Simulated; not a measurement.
C$_{2}$H$_{2}$SSe: molecular dynamics (part 1 of 3)

C$_{2}$H$_{2}$SSe, computed with RKS r2SCANh-D4/def2-SVP.

It belongs to a series of runs on one base structure; here: dynamics from the highest image of the converged band. Figures and captions count atoms from 1; the log counts them from 0 in places.

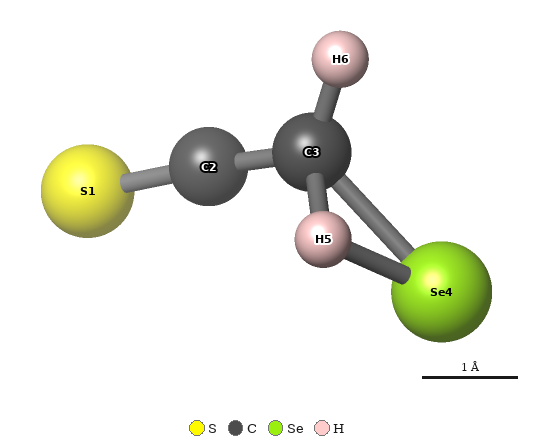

Fig. 1: The starting structure (ball-and-stick view, seen at a tilt; atoms are numbered from 1 in the order of the input). Bond lengths as drawn: C–C 1.34 Å, C–H 1.09 to 1.29 Å, C–S 1.55 Å, C–Se 2.01 Å and H–Se 1.67 Å.

The input
```yaml
crystal:
  periodic: [false, false, false]
  atoms:
    - { symbol: S, position_ang: [-0.397568, -2.453454, 0.456119] }
    - { symbol: C, position_ang: [-0.140423, -0.928253, 0.38032] }
    - { symbol: C, position_ang: [0.107541, 0.376032, 0.238464] }
    - { symbol: Se, position_ang: [-0.733622, 1.296955, -1.33547] }
    - { symbol: H, position_ang: [0.736326, 0.658931, -0.856979] }
    - { symbol: H, position_ang: [0.469847, 0.985688, 1.071446] }
basis:
  gaussian: { orbitals: def2-SVP }
hamiltonian:
  xc: r2scanh
  dispersion: d4
md:
  timestep: 0.5
  n_steps: 200
  ensemble: nve
  temperature: 300.0
  initial_velocities: maxwell_boltzmann
  seed: 5648
```

Hardware: 2 threads of Arm Neoverse V2, 24 GiB of memory available, shared host.

Launch command:
```bash
dft run input.yaml --threads 2 --pin off --max-ram 3072MiB --backend cpu --events-out ev --progress --plain --runs-dir out
```

Log
```
Engine: dft, aarch64-unknown-linux-gnu
Functional definition: r2SCANh
  parameter a = 0.1
  parameter k0 = 0.174
  parameter k1 = 0.065
  parameter a1 = 4.9479
  exchange = (1 - a)*r2scan_x(k0 = k0, k1 = k1, a1 = a1) + a*exact_x
  correlation = r2scan_c
939 factors; integrals over basis functions are off by at most 3.1e-4 eV
mean field evaluation 1: about -78267.1299 eV, gradient 4.8e1 eV
mean field evaluation 2: about -78248.8369 eV, gradient 8.9e1 eV
mean field evaluation 4: about -78272.3945 eV, gradient 1.4e1 eV
mean field evaluation 8: about -78273.2092 eV, gradient 4.9e-1 eV
mean field evaluation 16: about -78273.2102 eV, gradient 7.1e-5 eV
mean field -78273.21018648 eV, -2876.4874188657 hartree, gradient 7.1e-5 eV, S^2 0.000000; 0 other end points of the search recorded, 0 dependent functions left out
the calculation of the forces begins
reference -78273.21019301 eV, -2876.4874191056 hartree; 32, 32 occupied and 56, 56 virtual orbitals, 939 factors
md step     0: t =     0.00 fs  T =   300.0 K  F+E_penalty+E_count = -78273.24867576 eV  E_kin = 0.155112 eV  conserved = -78273.09356376 eV  (27 SCF iters)
these checks for a lower state are left out or cut short: starts, cluster_reference, orbital_swaps, neighbouring_geometries, increment
939 factors; integrals over basis functions are off by at most 3.1e-4 eV
mean field -78273.20770517 eV, -2876.4873276793 hartree, gradient 1.4e-5 eV, S^2 0.000000; 0 other end points of the search recorded, 0 dependent functions left out
the calculation of the forces begins
reference -78273.20771170 eV, -2876.4873279192 hartree; 32, 32 occupied and 56, 56 virtual orbitals, 939 factors
md step     1: t =     0.50 fs  T =   295.2 K  F+E_penalty+E_count = -78273.24619934 eV  E_kin = 0.152643 eV  conserved = -78273.09355613 eV  (32 SCF iters)
[... from here on the SCF iterations and repeated set-up lines of each step are left out, up to the last step ...]
md step     2: t =     1.00 fs  T =   281.6 K  F+E_penalty+E_count = -78273.23911913 eV  E_kin = 0.145610 eV  conserved = -78273.09350955 eV  (32 SCF iters)
md step     3: t =     1.50 fs  T =   260.7 K  F+E_penalty+E_count = -78273.22822570 eV  E_kin = 0.134794 eV  conserved = -78273.09343188 eV  (32 SCF iters)
md step     4: t =     2.00 fs  T =   234.9 K  F+E_penalty+E_count = -78273.21479558 eV  E_kin = 0.121459 eV  conserved = -78273.09333626 eV  (33 SCF iters)
md step     5: t =     2.50 fs  T =   207.2 K  F+E_penalty+E_count = -78273.20037925 eV  E_kin = 0.107141 eV  conserved = -78273.09323852 eV  (33 SCF iters)
md step     6: t =     3.00 fs  T =   180.6 K  F+E_penalty+E_count = -78273.18654843 eV  E_kin = 0.093394 eV  conserved = -78273.09315430 eV  (32 SCF iters)
md step     7: t =     3.50 fs  T =   157.7 K  F+E_penalty+E_count = -78273.17465026 eV  E_kin = 0.081554 eV  conserved = -78273.09309596 eV  (33 SCF iters)
md step     8: t =     4.00 fs  T =   140.3 K  F+E_penalty+E_count = -78273.16561588 eV  E_kin = 0.072546 eV  conserved = -78273.09307002 eV  (33 SCF iters)
md step     9: t =     4.50 fs  T =   129.2 K  F+E_penalty+E_count = -78273.15986330 eV  E_kin = 0.066788 eV  conserved = -78273.09307573 eV  (33 SCF iters)
md step    10: t =     5.00 fs  T =   124.2 K  F+E_penalty+E_count = -78273.15731306 eV  E_kin = 0.064207 eV  conserved = -78273.09310584 eV  (32 SCF iters)
md step    11: t =     5.50 fs  T =   124.5 K  F+E_penalty+E_count = -78273.15750390 eV  E_kin = 0.064355 eV  conserved = -78273.09314931 eV  (33 SCF iters)
md step    12: t =     6.00 fs  T =   128.7 K  F+E_penalty+E_count = -78273.15976276 eV  E_kin = 0.066567 eV  conserved = -78273.09319596 eV  (33 SCF iters)
md step    13: t =     6.50 fs  T =   135.6 K  F+E_penalty+E_count = -78273.16336053 eV  E_kin = 0.070120 eV  conserved = -78273.09324014 eV  (33 SCF iters)
md step    14: t =     7.00 fs  T =   143.7 K  F+E_penalty+E_count = -78273.16759729 eV  E_kin = 0.074315 eV  conserved = -78273.09328191 eV  (34 SCF iters)
md step    15: t =     7.50 fs  T =   151.8 K  F+E_penalty+E_count = -78273.17180329 eV  E_kin = 0.078479 eV  conserved = -78273.09332402 eV  (33 SCF iters)
md step    16: t =     8.00 fs  T =   158.5 K  F+E_penalty+E_count = -78273.17530145 eV  E_kin = 0.081935 eV  conserved = -78273.09336674 eV  (29 SCF iters)
md step    17: t =     8.50 fs  T =   162.5 K  F+E_penalty+E_count = -78273.17740859 eV  E_kin = 0.084004 eV  conserved = -78273.09340434 eV  (33 SCF iters)
md step    18: t =     9.00 fs  T =   162.7 K  F+E_penalty+E_count = -78273.17752819 eV  E_kin = 0.084103 eV  conserved = -78273.09342516 eV  (33 SCF iters)
md step    19: t =     9.50 fs  T =   158.4 K  F+E_penalty+E_count = -78273.17532597 eV  E_kin = 0.081908 eV  conserved = -78273.09341806 eV  (33 SCF iters)
md step    20: t =    10.00 fs  T =   150.0 K  F+E_penalty+E_count = -78273.17090801 eV  E_kin = 0.077531 eV  conserved = -78273.09337673 eV  (32 SCF iters)
md step    21: t =    10.50 fs  T =   138.5 K  F+E_penalty+E_count = -78273.16491532 eV  E_kin = 0.071611 eV  conserved = -78273.09330431 eV  (32 SCF iters)
md step    22: t =    11.00 fs  T =   126.2 K  F+E_penalty+E_count = -78273.15847395 eV  E_kin = 0.065260 eV  conserved = -78273.09321383 eV  (33 SCF iters)
md step    23: t =    11.50 fs  T =   115.8 K  F+E_penalty+E_count = -78273.15300056 eV  E_kin = 0.059878 eV  conserved = -78273.09312301 eV  (32 SCF iters)
md step    24: t =    12.00 fs  T =   110.0 K  F+E_penalty+E_count = -78273.14992244 eV  E_kin = 0.056872 eV  conserved = -78273.09305043 eV  (34 SCF iters)
md step    25: t =    12.50 fs  T =   111.0 K  F+E_penalty+E_count = -78273.15038364 eV  E_kin = 0.057373 eV  conserved = -78273.09301083 eV  (33 SCF iters)
md step    26: t =    13.00 fs  T =   119.9 K  F+E_penalty+E_count = -78273.15500926 eV  E_kin = 0.061997 eV  conserved = -78273.09301228 eV  (33 SCF iters)
md step    27: t =    13.50 fs  T =   136.8 K  F+E_penalty+E_count = -78273.16377451 eV  E_kin = 0.070720 eV  conserved = -78273.09305497 eV  (33 SCF iters)
md step    28: t =    14.00 fs  T =   160.3 K  F+E_penalty+E_count = -78273.17599976 eV  E_kin = 0.082869 eV  conserved = -78273.09313109 eV  (34 SCF iters)
md step    29: t =    14.50 fs  T =   188.1 K  F+E_penalty+E_count = -78273.19047064 eV  E_kin = 0.097244 eV  conserved = -78273.09322677 eV  (34 SCF iters)
md step    30: t =    15.00 fs  T =   217.3 K  F+E_penalty+E_count = -78273.20565889 eV  E_kin = 0.112335 eV  conserved = -78273.09332418 eV  (34 SCF iters)
md step    31: t =    15.50 fs  T =   244.9 K  F+E_penalty+E_count = -78273.22000431 eV  E_kin = 0.126599 eV  conserved = -78273.09340494 eV  (33 SCF iters)
md step    32: t =    16.00 fs  T =   268.3 K  F+E_penalty+E_count = -78273.23220147 eV  E_kin = 0.138746 eV  conserved = -78273.09345547 eV  (34 SCF iters)
md step    33: t =    16.50 fs  T =   286.1 K  F+E_penalty+E_count = -78273.24141933 eV  E_kin = 0.147950 eV  conserved = -78273.09346925 eV  (33 SCF iters)
md step    34: t =    17.00 fs  T =   297.7 K  F+E_penalty+E_count = -78273.24739890 eV  E_kin = 0.153949 eV  conserved = -78273.09345028 eV  (28 SCF iters)
md step    35: t =    17.50 fs  T =   303.6 K  F+E_penalty+E_count = -78273.25039301 eV  E_kin = 0.156982 eV  conserved = -78273.09341080 eV  (34 SCF iters)
md step    36: t =    18.00 fs  T =   304.8 K  F+E_penalty+E_count = -78273.25097638 eV  E_kin = 0.157610 eV  conserved = -78273.09336676 eV  (33 SCF iters)
md step    37: t =    18.50 fs  T =   302.6 K  F+E_penalty+E_count = -78273.24980286 eV  E_kin = 0.156472 eV  conserved = -78273.09333066 eV  (34 SCF iters)
md step    38: t =    19.00 fs  T =   298.1 K  F+E_penalty+E_count = -78273.24741471 eV  E_kin = 0.154108 eV  conserved = -78273.09330626 eV  (34 SCF iters)
md step    39: t =    19.50 fs  T =   291.8 K  F+E_penalty+E_count = -78273.24418078 eV  E_kin = 0.150892 eV  conserved = -78273.09328891 eV  (34 SCF iters)
md step    40: t =    20.00 fs  T =   284.5 K  F+E_penalty+E_count = -78273.24036720 eV  E_kin = 0.147098 eV  conserved = -78273.09326920 eV  (34 SCF iters)
md step    41: t =    20.50 fs  T =   276.7 K  F+E_penalty+E_count = -78273.23627919 eV  E_kin = 0.143040 eV  conserved = -78273.09323927 eV  (34 SCF iters)
md step    42: t =    21.00 fs  T =   269.2 K  F+E_penalty+E_count = -78273.23238135 eV  E_kin = 0.139184 eV  conserved = -78273.09319723 eV  (34 SCF iters)
md step    43: t =    21.50 fs  T =   263.4 K  F+E_penalty+E_count = -78273.22932903 eV  E_kin = 0.136181 eV  conserved = -78273.09314761 eV  (34 SCF iters)
md step    44: t =    22.00 fs  T =   260.7 K  F+E_penalty+E_count = -78273.22789749 eV  E_kin = 0.134798 eV  conserved = -78273.09309965 eV  (34 SCF iters)
md step    45: t =    22.50 fs  T =   262.6 K  F+E_penalty+E_count = -78273.22883887 eV  E_kin = 0.135775 eV  conserved = -78273.09306405 eV  (34 SCF iters)
md step    46: t =    23.00 fs  T =   270.1 K  F+E_penalty+E_count = -78273.23271766 eV  E_kin = 0.139669 eV  conserved = -78273.09304832 eV  (34 SCF iters)
md step    47: t =    23.50 fs  T =   283.8 K  F+E_penalty+E_count = -78273.23977905 eV  E_kin = 0.146722 eV  conserved = -78273.09305719 eV  (34 SCF iters)
md step    48: t =    24.00 fs  T =   303.2 K  F+E_penalty+E_count = -78273.24987492 eV  E_kin = 0.156785 eV  conserved = -78273.09309031 eV  (34 SCF iters)
md step    49: t =    24.50 fs  T =   327.5 K  F+E_penalty+E_count = -78273.26246738 eV  E_kin = 0.169325 eV  conserved = -78273.09314258 eV  (34 SCF iters)
md step    50: t =    25.00 fs  T =   354.9 K  F+E_penalty+E_count = -78273.27670795 eV  E_kin = 0.183502 eV  conserved = -78273.09320551 eV  (33 SCF iters)
md step    51: t =    25.50 fs  T =   383.5 K  F+E_penalty+E_count = -78273.29157792 eV  E_kin = 0.198310 eV  conserved = -78273.09326797 eV  (24 SCF iters)
md step    52: t =    26.00 fs  T =   411.5 K  F+E_penalty+E_count = -78273.30606821 eV  E_kin = 0.212750 eV  conserved = -78273.09331846 eV  (33 SCF iters)
md step    53: t =    26.50 fs  T =   437.1 K  F+E_penalty+E_count = -78273.31936278 eV  E_kin = 0.226015 eV  conserved = -78273.09334791 eV  (33 SCF iters)
md step    54: t =    27.00 fs  T =   459.6 K  F+E_penalty+E_count = -78273.33098146 eV  E_kin = 0.237629 eV  conserved = -78273.09335242 eV  (33 SCF iters)
md step    55: t =    27.50 fs  T =   478.7 K  F+E_penalty+E_count = -78273.34083907 eV  E_kin = 0.247503 eV  conserved = -78273.09333618 eV  (34 SCF iters)
md step    56: t =    28.00 fs  T =   494.9 K  F+E_penalty+E_count = -78273.34919009 eV  E_kin = 0.255881 eV  conserved = -78273.09330868 eV  (34 SCF iters)
md step    57: t =    28.50 fs  T =   509.0 K  F+E_penalty+E_count = -78273.35647823 eV  E_kin = 0.263195 eV  conserved = -78273.09328310 eV  (34 SCF iters)
md step    58: t =    29.00 fs  T =   521.9 K  F+E_penalty+E_count = -78273.36313709 eV  E_kin = 0.269867 eV  conserved = -78273.09326996 eV  (34 SCF iters)
md step    59: t =    29.50 fs  T =   534.1 K  F+E_penalty+E_count = -78273.36942733 eV  E_kin = 0.276154 eV  conserved = -78273.09327312 eV  (35 SCF iters)
md step    60: t =    30.00 fs  T =   545.6 K  F+E_penalty+E_count = -78273.37537587 eV  E_kin = 0.282087 eV  conserved = -78273.09328856 eV  (36 SCF iters)
md step    61: t =    30.50 fs  T =   556.1 K  F+E_penalty+E_count = -78273.38083562 eV  E_kin = 0.287529 eV  conserved = -78273.09330677 eV  (36 SCF iters)
md step    62: t =    31.00 fs  T =   565.3 K  F+E_penalty+E_count = -78273.38562639 eV  E_kin = 0.292308 eV  conserved = -78273.09331808 eV  (36 SCF iters)
md step    63: t =    31.50 fs  T =   573.2 K  F+E_penalty+E_count = -78273.38968089 eV  E_kin = 0.296364 eV  conserved = -78273.09331660 eV  (36 SCF iters)
md step    64: t =    32.00 fs  T =   579.9 K  F+E_penalty+E_count = -78273.39313100 eV  E_kin = 0.299828 eV  conserved = -78273.09330269 eV  (35 SCF iters)
md step    65: t =    32.50 fs  T =   586.1 K  F+E_penalty+E_count = -78273.39630141 eV  E_kin = 0.303020 eV  conserved = -78273.09328181 eV  (83 SCF iters)
md step    66: t =    33.00 fs  T =   592.5 K  F+E_penalty+E_count = -78273.39962294 eV  E_kin = 0.306361 eV  conserved = -78273.09326213 eV  (36 SCF iters)
md step    67: t =    33.50 fs  T =   600.0 K  F+E_penalty+E_count = -78273.40350151 eV  E_kin = 0.310250 eV  conserved = -78273.09325186 eV  (36 SCF iters)
md step    68: t =    34.00 fs  T =   609.1 K  F+E_penalty+E_count = -78273.40818554 eV  E_kin = 0.314928 eV  conserved = -78273.09325705 eV  (37 SCF iters)
md step    69: t =    34.50 fs  T =   619.7 K  F+E_penalty+E_count = -78273.41366766 eV  E_kin = 0.320388 eV  conserved = -78273.09327995 eV  (37 SCF iters)
md step    70: t =    35.00 fs  T =   631.1 K  F+E_penalty+E_count = -78273.41964367 eV  E_kin = 0.326325 eV  conserved = -78273.09331910 eV  (37 SCF iters)
md step    71: t =    35.50 fs  T =   642.4 K  F+E_penalty+E_count = -78273.42553573 eV  E_kin = 0.332167 eV  conserved = -78273.09336901 eV  (37 SCF iters)
md step    72: t =    36.00 fs  T =   652.1 K  F+E_penalty+E_count = -78273.43057981 eV  E_kin = 0.337159 eV  conserved = -78273.09342102 eV  (35 SCF iters)
md step    73: t =    36.50 fs  T =   658.6 K  F+E_penalty+E_count = -78273.43396432 eV  E_kin = 0.340499 eV  conserved = -78273.09346487 eV  (35 SCF iters)
md step    74: t =    37.00 fs  T =   660.5 K  F+E_penalty+E_count = -78273.43499454 eV  E_kin = 0.341504 eV  conserved = -78273.09349085 eV  (37 SCF iters)
md step    75: t =    37.50 fs  T =   657.1 K  F+E_penalty+E_count = -78273.43324701 eV  E_kin = 0.339754 eV  conserved = -78273.09349255 eV  (37 SCF iters)
md step    76: t =    38.00 fs  T =   648.3 K  F+E_penalty+E_count = -78273.42867096 eV  E_kin = 0.335202 eV  conserved = -78273.09346944 eV  (36 SCF iters)
md step    77: t =    38.50 fs  T =   634.7 K  F+E_penalty+E_count = -78273.42159822 eV  E_kin = 0.328170 eV  conserved = -78273.09342772 eV  (37 SCF iters)
md step    78: t =    39.00 fs  T =   617.5 K  F+E_penalty+E_count = -78273.41264872 eV  E_kin = 0.319270 eV  conserved = -78273.09337880 eV  (37 SCF iters)
md step    79: t =    39.50 fs  T =   598.1 K  F+E_penalty+E_count = -78273.40255724 eV  E_kin = 0.309222 eV  conserved = -78273.09333504 eV  (35 SCF iters)
md step    80: t =    40.00 fs  T =   577.7 K  F+E_penalty+E_count = -78273.39198540 eV  E_kin = 0.298680 eV  conserved = -78273.09330505 eV  (35 SCF iters)
md step    81: t =    40.50 fs  T =   557.2 K  F+E_penalty+E_count = -78273.38139345 eV  E_kin = 0.288104 eV  conserved = -78273.09328977 eV  (34 SCF iters)
md step    82: t =    41.00 fs  T =   537.2 K  F+E_penalty+E_count = -78273.37102445 eV  E_kin = 0.277741 eV  conserved = -78273.09328321 eV  (35 SCF iters)
md step    83: t =    41.50 fs  T =   517.8 K  F+E_penalty+E_count = -78273.36099665 eV  E_kin = 0.267721 eV  conserved = -78273.09327536 eV  (34 SCF iters)
md step    84: t =    42.00 fs  T =   499.4 K  F+E_penalty+E_count = -78273.35145366 eV  E_kin = 0.258196 eV  conserved = -78273.09325795 eV  (34 SCF iters)
md step    85: t =    42.50 fs  T =   482.5 K  F+E_penalty+E_count = -78273.34269444 eV  E_kin = 0.249468 eV  conserved = -78273.09322686 eV  (34 SCF iters)
md step    86: t =    43.00 fs  T =   468.1 K  F+E_penalty+E_count = -78273.33522995 eV  E_kin = 0.242045 eV  conserved = -78273.09318478 eV  (35 SCF iters)
md step    87: t =    43.50 fs  T =   457.6 K  F+E_penalty+E_count = -78273.32974141 eV  E_kin = 0.236602 eV  conserved = -78273.09313975 eV  (34 SCF iters)
md step    88: t =    44.00 fs  T =   452.3 K  F+E_penalty+E_count = -78273.32695779 eV  E_kin = 0.233856 eV  conserved = -78273.09310181 eV  (33 SCF iters)
md step    89: t =    44.50 fs  T =   453.4 K  F+E_penalty+E_count = -78273.32749416 eV  E_kin = 0.234413 eV  conserved = -78273.09308121 eV  (33 SCF iters)
md step    90: t =    45.00 fs  T =   461.5 K  F+E_penalty+E_count = -78273.33169143 eV  E_kin = 0.238606 eV  conserved = -78273.09308535 eV  (33 SCF iters)
md step    91: t =    45.50 fs  T =   476.5 K  F+E_penalty+E_count = -78273.33949785 eV  E_kin = 0.246380 eV  conserved = -78273.09311754 eV  (34 SCF iters)
md step    92: t =    46.00 fs  T =   497.5 K  F+E_penalty+E_count = -78273.35041602 eV  E_kin = 0.257240 eV  conserved = -78273.09317619 eV  (33 SCF iters)
md step    93: t =    46.50 fs  T =   522.7 K  F+E_penalty+E_count = -78273.36352795 eV  E_kin = 0.270273 eV  conserved = -78273.09325492 eV  (34 SCF iters)
```

Cost: the r2SCANh-D4/def2-SVP dynamics run behind this (6 atoms in its input) needed 11 min of wall time on 2 threads of Arm Neoverse V2. The machine was shared, so the time is rough. The program was a development build.
